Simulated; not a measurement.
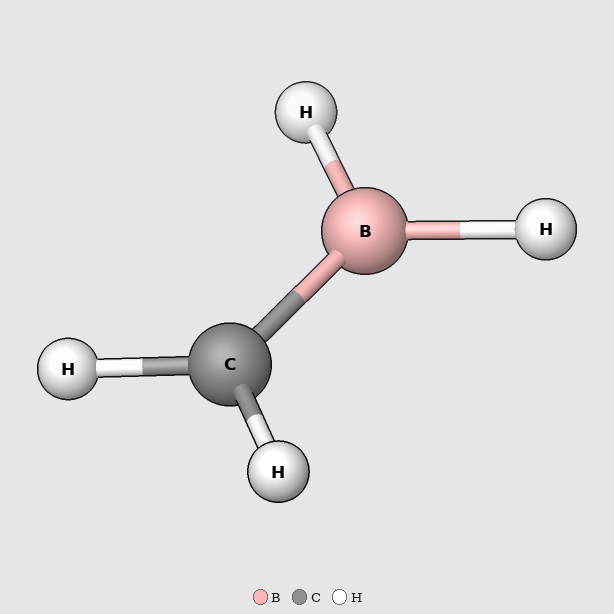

A ball-and-stick model of a molecule. Every bond is drawn as one stick, whatever its order.

Charge −1, singlet. The geometry was computed by an optimisation with PBE0-D4/def2-TZVPD. No frequency run is at hand to confirm it as a minimum.

Question: What is the molecular formula?

Answer: CH4B(-), 6 atoms: 1 carbon, 4 hydrogen and 1 boron.

Question: How many sets of symmetry-equivalent atoms are there?

Answer: 4: 1 B, 1 C, 2 H, 2 H.

Question: Count the bonded pairs by element.

Answer: 2 C–H, 2 B–H, 1 C–B. Sticks follow a distance rule.

Cost: the PBE0-D4/def2-TZVPD run behind this (6 atoms in its input) took 4.9 s on 2 threads of Arm Neoverse V2. The host was shared with other jobs. The program was a development build.
